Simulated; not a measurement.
# The band structure of 2H-WSe₂ monolayer

2H-WSe₂ monolayer, with a = 3.285 Å in the plane. These bands were computed with PBE (a plane-wave cutoff of 420 eV and 18 × 18 × 1 k-points). Zero is the top of the valence band.

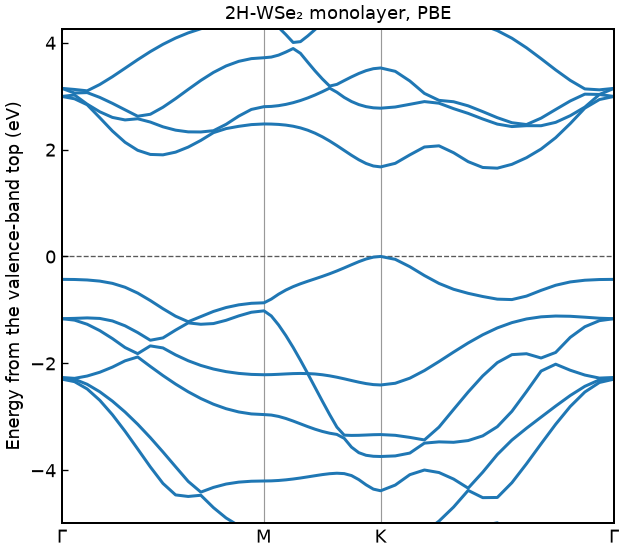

## Exercises

1. Where on the path does the valence band peak?
2. Where does the lowest empty state lie?
3. Is the gap on this path direct, and how large is it?

## Answers

1. At K.
2. Between Γ and K (about 50 % of the way from Γ).
3. Indirect, 1.65 eV; the smallest vertical gap is 1.68 eV.

Gaps from PBE tend to fall short of measured ones, often by a third or more. Spin–orbit coupling is left out.

Measured cost: 32 s on 2 threads of Intel Xeon at 2.50GHz (Skylake/Cascade Lake), shared host (SCF, bands and DOS, PBE-D3(BJ), WSe2, 3 atoms, k-mesh 18×18×1, cutoff 420 eV).
